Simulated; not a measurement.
The crystal is WS2 (2H monolayer).

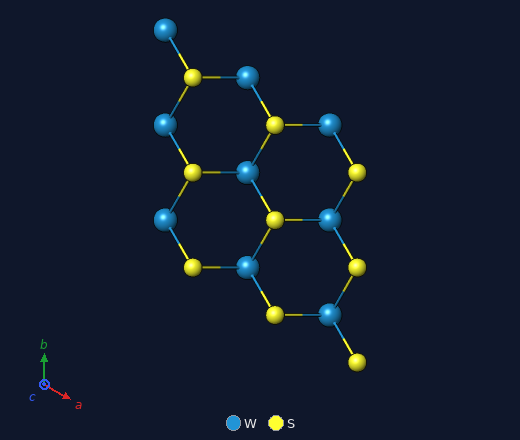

The structure (tungsten blue, sulfur yellow). 3×3×1 cells are drawn.

The cell holds 3 atoms: 1 W and 2 S. Its edges and angles: a = 3.159 Å, b = 3.159 Å, c = 29.500 Å, α = 90.0°, β = 90.0°, γ = 120.0°. Vacuum lies along c.

```
W S
1.0
     3.15940    0.00000    0.00000
    -1.57970    2.73612    0.00000
     0.00000    0.00000   29.50000
W S
1 2
Cartesian
  0.0000 1.8241 14.7500
  1.5797 0.9120 16.3261
  1.5797 0.9120 13.1739
```

The structure was relaxed with PBE-D3(BJ). At the settings of the band run the largest force is still 0.10 eV/Å. The runs that relaxed it are not among those shown. Spin-orbit coupling is left out unless a run names it. PAW set soft_2, made with PBE.

Gaps computed with an electronic-structure code without a self-energy: PBE 1.92 eV and HSE06 2.42 eV.

Question: What gap should G0W0 on PBE give (9×9×1 mesh, 414 empty bands, screening to 80 eV, default PAW files)?

About 2.74 eV: on its mesh the run moves the gap from 1.92 eV by +0.82 eV. Among the scalar-relativistic levels given, HSE06 is nearest (−0.32 eV). Bands and cutoff are finite, so the gap is not at the basis limit. The miss can reach some tenths of an eV and take either sign; the mesh is an error of its own. The mesh in the plane is coarse for a sheet; gap and any exciton binding can still move on denser ones. The many-body steps are scalar-relativistic: spin-orbit coupling is not in them.

Run times and hardware (WS2, 3 atoms, k-mesh 9×9×1, cutoff 420 eV), all on 1 × NVIDIA H100 80GB HBM3 (shared by up to 3 runs) with 3 threads of AMD EPYC 7R13 (Zen 3), shared host:

| run | level | empty bands | screening cutoff | frequencies | wall time |
| --- | --- | --- | --- | --- | --- |
| SCF and bands | PBE | – | – | – | 2.5 s |
| G0W0 | PBE | 414 | 80 eV | contour deformation | 26 s |
| SCF and bands | HSE06 | – | – | – | 10 s |

[Paths, hosts, dates, memory and timing lines, banners, echoed tables and standing remarks are left out of the program output.]

[Logs are printed without paths, hosts, clocks, repeated set-up lines and the standing remarks that a program may print on its own settings, such as how far it seeks lower states.]

[Runs of the session that timed out or met a known fault of the program may be left out.]

[Cells called generated may have been cut or substituted from an entry of the Crystallography Open Database or the Materials Project.]

[Hosts, paths, dates, database ids (printed as entryN), source tags and the programs' standing remarks are cut or masked in the printed files.]
